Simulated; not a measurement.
Geometry relaxation of Ga$_{3}$As$_{2}$P

- system: Ga$_{3}$As$_{2}$P (I-4m2, 6 atoms in the cell)
- method: DFT PBE, scalar-relativistic, plane waves, PAW, no spin polarisation

The structure was made by a generator, so it may or may not be a known phase.

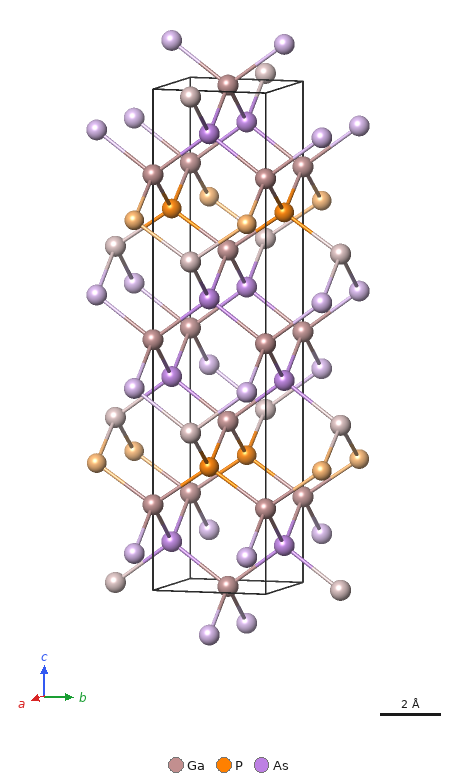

Figure 1. The starting structure (ball-and-stick view of the cell 2 times as large as that of the calculation, set on its symmetry axes, seen slightly off an axis; neighbours outside the cell are drawn fainter). An atom can appear more than once, as a periodic image. Near neighbours in the periodic cell (some may lie outside the picture): Ga has 2 As at 2.47 Å and 2 P at 2.41 Å; Ga has 4 As at 2.47 Å; P has 4 Ga at 2.41 Å; As has 4 Ga at 2.47 Å.

The input
```yaml
crystal:
  lattice:
    - [-2.0016101, 2.0016101, 8.5041403]
    - [2.0016101, -2.0016101, 8.5041403]
    - [2.0016101, 2.0016101, -8.5041403]
  atoms:
    - { symbol: Ga, position: [0.829277, 0.829277, 0.0] }
    - { symbol: Ga, position: [0.5, 0.5, 0.0] }
    - { symbol: Ga, position: [0.170723, 0.170723, 0.0] }
    - { symbol: P, position: [0.75, 0.25, 0.5] }
    - { symbol: As, position: [0.414677, 0.914677, 0.5] }
    - { symbol: As, position: [0.085323, 0.585323, 0.5] }
basis:
  ecutwfc: 420
kpoints:
  mp_grid: { grid: [12, 12, 12] }
hamiltonian:
  xc: pbe
scf:
  occupations: { method: fixed }
output:
  forces: true
  stress: true
  eigenvalues: true
relax:
  adjacent_minimum: "off"
  f_tol: 0.001
  max_steps: 60
  cell: { stress_tol: 0.01 }
```

Run as:
```bash
dft run input.yaml --threads 4 --pin off --max-ram 8192MiB --backend cpu --events-out ev --progress --plain --runs-dir out
```

Output
```
basis.fft_grid_basis auto: the FFT boxes are laid along the combinations [[1, 0, 1], [0, 1, 1], [0, 0, 1]] of the cell's own vectors, 4.003, 4.003 and 8.963 Å long. The dense box has 27×27×60 points. Along the cell's own vectors, as sized, it would have 60×60×60, 4.94 times as many. Of the 8 symmetry operations that the crystal satisfies within crystal.symmetry.tolerance (time reversal apart; of a slab, those that keep its plane) the dense box along the cell's own vectors carries 8, and the one as laid loses 6 of those. basis.fft_grid_basis: typed keeps the cell's own vectors: state it where this run's energies or levels are differenced outside the engine with another run's, or held beside a run that keeps those vectors.
Engine: dft, aarch64-unknown-linux-gnu
Pseudopotentials: kind: paw
Pseudopotential: Ga, paw, valence charge 13, recommended cutoff 420 eV (normal), Ga.paw
Pseudopotential: P, paw, valence charge 5, recommended cutoff 420 eV (normal), P.paw
Pseudopotential: As, paw, valence charge 15, recommended cutoff 420 eV (normal), As.paw
Functional definition: PBE
  parameter kappa = 0.804
  parameter beta = 0.06672455060314922
  exchange = pbe_x(kappa = kappa, mu = beta*pi^2/3)
  correlation = pbe_c(beta = beta)
Crystal: 6 atoms, lattice volume = 136.285 Å³
Basis set: ecut = 420 eV, 2625 PW (Γ), FFT grids on a1+a3, a2+a3, a3, exchange–correlation on 54×54×120 points (8 copies of the dense FFT grid, shifted against one another)
Bands: 45, of which v1, the nominal top of the filled ones, is band 37 counted from 1 (36 counted from 0)
Symmetry: 8 space group operations
Space group: I-4m2 (ITA 119), of the structure as read, at distance tolerance 5.1e-5 Å
k-points: 163 of 1728 (time reversal used)
Non-local potential: Ga, projectors of the file, l = 0: 2, l = 1: 2, l = 2: 3, l = 3: 1
Non-local potential: P, projectors of the file, l = 0: 2, l = 1: 2, l = 2: 2
Non-local potential: As, projectors of the file, l = 0: 2, l = 1: 2, l = 2: 3, l = 3: 1
PAW form: soft (Blöchl's): semilocal exchange-correlation on the pseudo side does not see the compensation charge
PAW one-centre angular grid: Ga, 590 points (default); XC on 64 Gauss nodes
PAW one-centre angular grid: P, 110 points (default); XC on 64 Gauss nodes
PAW one-centre angular grid: As, 590 points (default); XC on 64 Gauss nodes
Initial density: superposition of atomic densities (neutral atoms: chi_scale 0, normalization atom), corrected by the library's trained network
Initial wavefunctions: pseudopotential atomic-orbital guess
Functional: x = pbe(κ = 0.804, μ = 0.2195149727645171), c = pbe(β = 0.06672455060314922)
SCF iter   1: F=—  HF=-21819.239470 eV  |F-HF|=—  |Δ(HF+E_count)|=         —  Δρ=1.75e-3  dr2=7.19e-3  ethr=1.77e-3  ⟨swp⟩=5.2  Hψ=24165  notcnv=0  defer=898
preconditioner: auto → Resta (q_TF=auto, 2.464 Å⁻¹)  ε∞=3.7  [insulator: Δε(μ)=0.574 eV  Ē_g=14.249 eV  n_scr=42 (ndim 8)  ℏωp=23.4 eV  f_vac=0.069  ε∞_Penn≈3.7]
SCF iter   2: F=—  HF=-21819.234637 eV  |F-HF|=—  |Δ(HF+E_count)|=   4.83e-3  Δρ=1.05e-3  dr2=1.96e-3  ethr=9.72e-6  ⟨swp⟩=2.6  Hψ=13540  notcnv=0  defer=978
SCF iter   3: F=—  HF=-21819.234447 eV  |F-HF|=—  |Δ(HF+E_count)|=   1.90e-4  Δρ=4.73e-4  dr2=5.24e-4  ethr=2.65e-6  ⟨swp⟩=2.0  Hψ=11690  notcnv=0  defer=974
SCF iter   4: F=—  HF=-21819.234507 eV  |F-HF|=—  |Δ(HF+E_count)|=   5.98e-5  Δρ=1.86e-4  dr2=6.61e-5  ethr=7.08e-7  ⟨swp⟩=2.9  Hψ=11445  notcnv=0  defer=925
SCF iter   5: F=—  HF=-21819.234587 eV  |F-HF|=—  |Δ(HF+E_count)|=   8.04e-5  Δρ=4.82e-5  dr2=4.37e-6  ethr=8.93e-8  ⟨swp⟩=2.0  Hψ=11450  notcnv=0  defer=827
SCF iter   6: F=—  HF=-21819.234594 eV  |F-HF|=—  |Δ(HF+E_count)|=   6.89e-6  Δρ=1.41e-5  dr2=2.96e-7  ethr=5.90e-9  ⟨swp⟩=2.3  Hψ=13046  notcnv=0  defer=853
SCF iter   7: F=-21819.234594 eV  HF=-21819.234594 eV  |F-HF|=5.34e-8  |Δ(HF+E_count)|=   3.79e-8  Δρ=5.51e-6  dr2=3.79e-8  ethr=1.35e-10  ⟨swp⟩=12.8  Hψ=44625  notcnv=0
SCF 1 converged in 7 iterations: F = -21819.234594 eV  dr2 = 3.79e-8
  greatest PAW one-centre occupation: 0.999 electrons in one spin orbital (limit 2), on the As atom at site 5 (counted from 0), in its partial waves of l = 2
relax step   1: F+E_penalty+E_count = -21819.23459437 eV  Δ(F+E_penalty+E_count) = +0.000e0 eV  max|allowed force component| = 6.603e-4 eV/Å  Δτ_max = 0.0000 Å  P = +0.002 GPa  Ω = 136.285 Å³  (7 SCF iters, dr2 threshold 1.00e-7 eV, accepted)
Crystal: 6 atoms, lattice volume = 136.289 Å³
Initial density: handed on by an earlier stage of this run
Initial wavefunctions: those handed on with the density
iter 1 solved again at ethr=1.71e-9 eV; its pass at ethr=3.10e-3 eV (dr2=1.27e-6 eV) is discarded
SCF iter   1: F=—  HF=-21819.234578 eV  |F-HF|=—  |Δ(HF+E_count)|=         —  Δρ=3.29e-5  dr2=1.07e-6  ethr=1.71e-9  ⟨swp⟩=3.1  Hψ=28294  notcnv=0  defer=403
preconditioner: auto → Resta (q_TF=auto, 2.464 Å⁻¹)  ε∞=3.7  [insulator: Δε(μ)=0.583 eV  Ē_g=14.236 eV  n_scr=42 (ndim 8)  ℏωp=23.4 eV  f_vac=0.057  ε∞_Penn≈3.7]
SCF iter   2: F=—  HF=-21819.234601 eV  |F-HF|=—  |Δ(HF+E_count)|=   2.32e-5  Δρ=1.98e-5  dr2=4.14e-7  ethr=1.45e-9  ⟨swp⟩=1.1  Hψ=6944  notcnv=0  defer=403
SCF iter   3: F=—  HF=-21819.234601 eV  |F-HF|=—  |Δ(HF+E_count)|=   1.37e-7  Δρ=4.93e-6  dr2=2.56e-8  ethr=5.59e-10  ⟨swp⟩=2.0  Hψ=11331  notcnv=0  defer=403
SCF iter   4: F=-21819.234601 eV  HF=-21819.234601 eV  |F-HF|=2.41e-9  |Δ(HF+E_count)|=   2.48e-8  Δρ=1.38e-6  dr2=1.48e-9  ethr=2.16e-12  ⟨swp⟩=8.5  Hψ=44289  notcnv=0
SCF 2 converged in 4 iterations: F = -21819.234601 eV  dr2 = 1.48e-9
  greatest PAW one-centre occupation: 0.999 electrons in one spin orbital (limit 2), on the As atom at site 4 (counted from 0), in its partial waves of l = 2
relax step   2: F+E_penalty+E_count = -21819.23460108 eV  Δ(F+E_penalty+E_count) = -6.708e-6 eV  max|allowed force component| = 1.844e-4 eV/Å  Δτ_max = 0.0001 Å  P = +0.001 GPa  Ω = 136.289 Å³  energy of the carried Pulay correction = -8.097e-7 eV  (4 SCF iters, dr2 threshold 1.60e-9 eV, accepted)
Initial wavefunctions: pseudopotential atomic-orbital guess (no wavefunctions were taken with the density)
iter 1 solved again at ethr=3.01e-7 eV; its pass at ethr=3.10e-3 eV (dr2=2.23e-4 eV) is discarded
SCF iter   1: F=—  HF=-21819.234579 eV  |F-HF|=—  |Δ(HF+E_count)|=         —  Δρ=2.65e-6  dr2=4.52e-9  ethr=3.01e-7  ⟨swp⟩=3.0  Hψ=40230  notcnv=0  defer=976
eigensolver tolerance schedule: the retry pair's looser diagonalisation over-reported the residual by 49242.81 of it (diagonalisation noise at an unbounded share of the residual, at the tolerance the schedule requests for it); recorded, not acted on — ethr = c·dr2/N_el stays at c = 1.0e-1
preconditioner: auto → Resta (q_TF=auto, 2.464 Å⁻¹)  ε∞=3.7  [insulator: Δε(μ)=0.583 eV  Ē_g=14.239 eV  n_scr=42 (ndim 8)  ℏωp=23.4 eV  f_vac=0.057  ε∞_Penn≈3.7]
SCF iter   2: F=—  HF=-21819.234603 eV  |F-HF|=—  |Δ(HF+E_count)|=   2.39e-5  Δρ=2.24e-6  dr2=3.37e-9  ethr=6.11e-12  ⟨swp⟩=4.0  Hψ=19320  notcnv=0  defer=902
SCF iter   3: F=—  HF=-21819.234603 eV  |F-HF|=—  |Δ(HF+E_count)|=   1.99e-9  Δρ=1.21e-6  dr2=1.01e-9  ethr=4.56e-12  ⟨swp⟩=2.0  Hψ=9479  notcnv=0  defer=902
SCF iter   4: F=—  HF=-21819.234603 eV  |F-HF|=—  |Δ(HF+E_count)|=  5.53e-10  Δρ=2.86e-7  dr2=9.22e-11  ethr=1.37e-12  ⟨swp⟩=2.0  Hψ=11327  notcnv=0  defer=902
SCF iter   5: F=—  HF=-21819.234603 eV  |F-HF|=—  |Δ(HF+E_count)|=  1.02e-10  Δρ=3.01e-7  dr2=5.59e-11  ethr=1.00e-12  ⟨swp⟩=1.5  Hψ=7012  notcnv=0  defer=902
SCF iter   6: F=—  HF=-21819.234603 eV  |F-HF|=—  |Δ(HF+E_count)|=  1.82e-11  Δρ=1.76e-7  dr2=2.04e-11  ethr=1.00e-12  ⟨swp⟩=1.0  Hψ=6935  notcnv=0  defer=902
SCF iter   7: F=—  HF=-21819.234603 eV  |F-HF|=—  |Δ(HF+E_count)|=  3.64e-12  Δρ=7.73e-8  dr2=3.67e-12  ethr=1.00e-12  ⟨swp⟩=1.0  Hψ=6935  notcnv=0  defer=902
SCF iter   8: F=-21819.234603 eV  HF=-21819.234603 eV  |F-HF|=3.64e-12  |Δ(HF+E_count)|=  3.64e-12  Δρ=4.45e-8  dr2=1.17e-12  ethr=1.00e-12  ⟨swp⟩=13.4  Hψ=43476  notcnv=0
SCF 3 converged in 8 iterations: F = -21819.234603 eV  dr2 = 1.17e-12
relax step   3: F+E_penalty+E_count = -21819.23460328 eV  Δ(F+E_penalty+E_count) = -2.199e-6 eV  max|allowed force component| = 1.827e-4 eV/Å  Δτ_max = 0.0000 Å  P = +0.001 GPa  Ω = 136.289 Å³  stress off target by 7.13e-3 GPa  SCF on the basis re-selected at this cell (its energy is not comparable with the rows above)  (8 SCF iters)
```

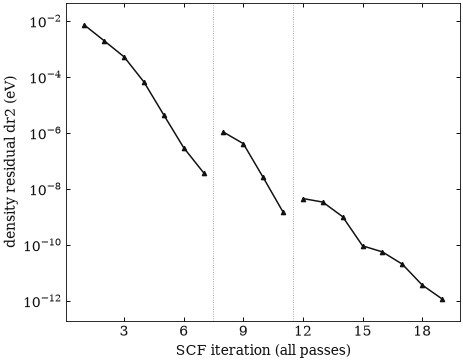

Figure 2. Convergence of the self-consistent field: density residual dr2 against the SCF iteration. The dotted lines part the SCF passes of the relaxation: geometry steps, rejected trials and re-solves on a re-selected basis. The passes take 7, 4 and 8 iterations.

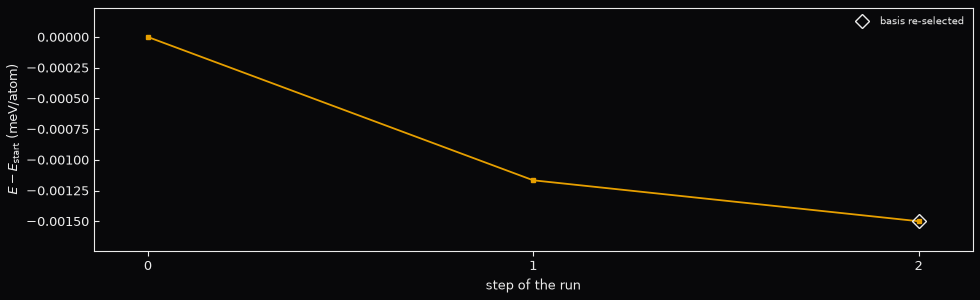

Figure 3. Progress of the relaxation, step by step (the first geometry is step 0 here and step 1 in the log). The atoms keep their places relative to the cell (all moves are under 0.005 Å). The space group stays I-4m2 (No. 119). The energy falls by next to nothing (0.0 meV per atom) in 1 geometry step. Largest force component: 0.00066 eV/Å at the start, 0.00018 eV/Å at the end. The pressure goes from 0.00 to 0.00 GPa. A last SCF at the same geometry on a re-selected plane-wave basis shifts the energy by next to nothing (0.0 meV per atom).

```
basis re-selected at this cell: Δ(F+E_penalty+E_count) = -2.199e-6 eV, ΔP = +0.000 GPa vs the last step (what re-selecting the basis moved, of the pressure what is left beyond the Pulay correction that the steps carried, after the strain that the cell walked since its last selection, with what the two solves' SCF thresholds leave and, on support functions, any second-order correction that the steps lacked; it is no measure of the basis error at this ecutwfc). This SCF's stress stands 7.13e-3 GPa from its target on what of the cell is left free (relax.cell.stress_tol is 1.00e-2 GPa) and its largest allowed force component is 1.83e-4 eV/Å (relax.f_tol is 1.00e-3 eV/Å): within both
SCF converged after 8 iterations
Free energy (F): -21819.234603 eV
Harris-Foulkes:  -21819.234603 eV  (|F-HF|=3.64e-12)
Internal energy: -21819.234603 eV  (E = F + TS)
E sigma→0 (E₀):  -21819.234603 eV
Fermi energy:    7.335728 eV
--- Per-component energies (eV) ---
  E_band       = -719.018220
  E_kinetic    = 621.628208
  E_local      = -10541.739011  (includes V_loc(G=0)·N_el)
  E_nonlocal   = -32.760785
  E_hartree    = 5202.327523
  E_xc         = -425.912852
  E_vxc        = -391.599355  (∫ρ·V_xc dr)
  E_paw        = -10207.450748  (= ΣΔE_a)
  E_vpaw       = -779.202067  (= ΣTr[D̂ρ^β])
  E_aug_tail   = -0.000356  (compensation charges beyond the density's cutoff)
  E_ewald      = -6435.326583
  E_smearing   = -0.000000  (= −TS)
  E_closure    = -0.000000  (closes the sum)
  Σ components = -21819.234603   (vs F -21819.234603, Δ=0.00e0)
--- Forces (eV/Å), atoms counted from 1 ---
  atom   1  Ga    -0.00000000    -0.00000000     0.00018209
  atom   2  Ga    -0.00000000     0.00000000     0.00000000
  atom   3  Ga    -0.00000000     0.00000000    -0.00018209
  atom   4  P      0.00000000     0.00000000    -0.00000000
  atom   5  As     0.00000000     0.00000000    -0.00018271
  atom   6  As     0.00000000    -0.00000000     0.00018271
  max |Σ_I F_I| component: 2.26e-17 eV/Å
--- Stress (GPa, compression-positive) ---
       -0.002333       0.000000      -0.000000
        0.000000      -0.002333       0.000000
       -0.000000       0.000000       0.007125
  P = ⅓ Tr σ = 0.0008 GPa (0.008 kbar)
--- Band table (eV; the first three rows and the last of 163) ---
  k-point 0: bands = ["-27.6681", "-27.6681", "-27.6666", "-27.6666", "-27.6658", "-27.6654", "-27.6603", "-27.6602", "-27.6565", "-27.6561", "-7.4194", "-7.3983", "-7.3372", "-7.3372", "-7.3266", "-7.3053", "-7.3053", "-7.2872", "-7.2757", "-7.2757", "-7.2741", "-7.2625", "-7.2518", "-7.2379", "-7.2291", "-5.0517", "-3.6319", "-3.3906", "2.1159", "2.1703", "4.9955", "4.9955", "5.3906", "5.3906", "7.2957", "7.3357", "7.3357", "7.9189", "8.8582", "9.0719", "10.0356", "10.0582", "11.0916", "11.0916", "11.1551"]
  k-point 1: bands = ["-27.6681", "-27.6680", "-27.6666", "-27.6666", "-27.6656", "-27.6653", "-27.6603", "-27.6601", "-27.6565", "-27.6561", "-7.4173", "-7.3977", "-7.3448", "-7.3347", "-7.3237", "-7.3087", "-7.3056", "-7.2854", "-7.2790", "-7.2778", "-7.2719", "-7.2629", "-7.2522", "-7.2368", "-7.2300", "-4.9455", "-3.5664", "-3.3237", "1.9940", "2.0402", "4.7311", "4.8798", "5.2079", "5.3652", "6.1664", "6.9920", "7.0261", "9.0409", "9.3880", "9.6388", "10.3990", "10.4275", "10.7661", "11.5275", "11.5926"]
  k-point 2: bands = ["-27.6683", "-27.6680", "-27.6668", "-27.6666", "-27.6652", "-27.6649", "-27.6601", "-27.6600", "-27.6565", "-27.6563", "-7.4131", "-7.3977", "-7.3643", "-7.3280", "-7.3158", "-7.3150", "-7.3049", "-7.2849", "-7.2836", "-7.2766", "-7.2701", "-7.2637", "-7.2545", "-7.2339", "-7.2329", "-4.6355", "-3.3854", "-3.1389", "1.6867", "1.7216", "4.1633", "4.3123", "4.7095", "5.3574", "5.4461", "6.3570", "6.3859", "9.8478", "10.4131", "10.4863", "10.9105", "11.1537", "11.3401", "12.3181", "12.4835"]
  k-point 162: bands = ["-27.6681", "-27.6681", "-27.6666", "-27.6666", "-27.6658", "-27.6654", "-27.6604", "-27.6602", "-27.6565", "-27.6561", "-7.4312", "-7.3683", "-7.3468", "-7.3335", "-7.3335", "-7.3124", "-7.3124", "-7.2892", "-7.2723", "-7.2723", "-7.2718", "-7.2622", "-7.2523", "-7.2379", "-7.2289", "-4.6880", "-4.5778", "-2.5664", "0.7059", "4.6429", "4.7276", "4.7276", "4.8047", "6.2416", "6.2416", "6.5299", "6.5299", "8.9119", "8.9434", "9.7576", "10.0650", "10.4470", "10.5045", "12.5000", "12.5000"]
--- Relaxed structure (2 steps of the walk, 2 accepted, 1 SCFs on fresh bases) ---
  F+E_penalty+E_count = -21819.23460328 eV   max|allowed force component| = 1.827e-4 eV/Å   (the final SCF, on the basis selected at the relaxed cell)
  cell:  # Å, volume = 136.2894 Å³
    - [-2.0021734492281253, 2.0021734492281253, 8.499602103947106]
    - [2.0021734492281253, -2.0021734492281253, 8.499602103947106]
    - [2.0021734492281253, 2.0021734492281253, -8.499602103947106]
  atoms:
    - { symbol: Ga, position: [0.8292767646969487, 0.8292767646969487, 1.347453640161094e-19] }
    - { symbol: Ga, position: [0.5, 0.5, 8.122596818094817e-20] }
    - { symbol: Ga, position: [0.17072323530305136, 0.17072323530305136, 2.770657234578649e-20] }
    - { symbol: P, position: [0.7499999999999999, 0.25000000000000006, 0.49999999999999994] }
    - { symbol: As, position: [0.4146804439429966, 0.9146804439429964, 0.49999999999999994] }
    - { symbol: As, position: [0.08531955605700346, 0.5853195560570035, 0.5] }
```

Trajectory as extended XYZ (Å, eV, eV/Å), 3 frames, from step=1 to step=3
```
6
Lattice="-2.0016 2.0016 8.5041 2.0016 -2.0016 8.5041 2.0016 2.0016 -8.5041" Properties=species:S:1:pos:R:3:forces:R:3 step=1 energy=-21819.23459 pressure_GPa=0.00
Ga    0.0000    0.0000   14.1046    0.0000   0.0000   0.0000
Ga    0.0000    0.0000    8.5041    0.0000   0.0000   0.0000
Ga    0.0000    0.0000    2.9037    0.0000   0.0000   0.0000
P     0.0000    2.0016    4.2521    0.0000   0.0000   0.0000
As    2.0016    0.0000    7.0529    0.0000   0.0000   0.0007
As    2.0016    0.0000    1.4512    0.0000   0.0000  -0.0007
6
Lattice="-2.0022 2.0022 8.4996 2.0022 -2.0022 8.4996 2.0022 2.0022 -8.4996" Properties=species:S:1:pos:R:3:forces:R:3 step=2 energy=-21819.23460 pressure_GPa=0.00
Ga    0.0000    0.0000   14.0970    0.0000   0.0000   0.0002
Ga    0.0000    0.0000    8.4996    0.0000   0.0000   0.0000
Ga    0.0000    0.0000    2.9022    0.0000   0.0000  -0.0002
P     0.0000    2.0022    4.2498    0.0000   0.0000   0.0000
As    2.0022    0.0000    7.0492    0.0000   0.0000  -0.0002
As    2.0022    0.0000    1.4504    0.0000   0.0000   0.0002
6
Lattice="-2.0022 2.0022 8.4996 2.0022 -2.0022 8.4996 2.0022 2.0022 -8.4996" Properties=species:S:1:pos:R:3:forces:R:3 step=3 energy=-21819.23460 pressure_GPa=0.00
Ga    0.0000    0.0000   14.0970    0.0000   0.0000   0.0002
Ga    0.0000    0.0000    8.4996    0.0000   0.0000   0.0000
Ga    0.0000    0.0000    2.9022    0.0000   0.0000  -0.0002
P     0.0000    2.0022    4.2498    0.0000   0.0000   0.0000
As    2.0022    0.0000    7.0492    0.0000   0.0000  -0.0002
As    2.0022    0.0000    1.4504    0.0000   0.0000   0.0002
```

Summary

```csv
quantity,value
outcome,converged
space group (tolerance 0.01 Å),I-4m2 (119)
electrons treated,74
free energy,−21819.2346 eV
Fermi energy,7.336 eV
gap on the k-point mesh,0.58 eV
pressure,0.00 GPa
final volume,136.29 Å³
largest force (length of the vector) at the end,under 0.001 eV/Å
final cell,"a = 8.959 Å, b = 8.959 Å, c = 8.959 Å, α = 154.17°, β = 154.17°, γ = 36.85°"
hardware,"4 threads of Arm Neoverse V2, 24 GiB of memory available, shared host"
wall time,91 s (CPU time 6 min)
peak memory,0.98 GiB
```
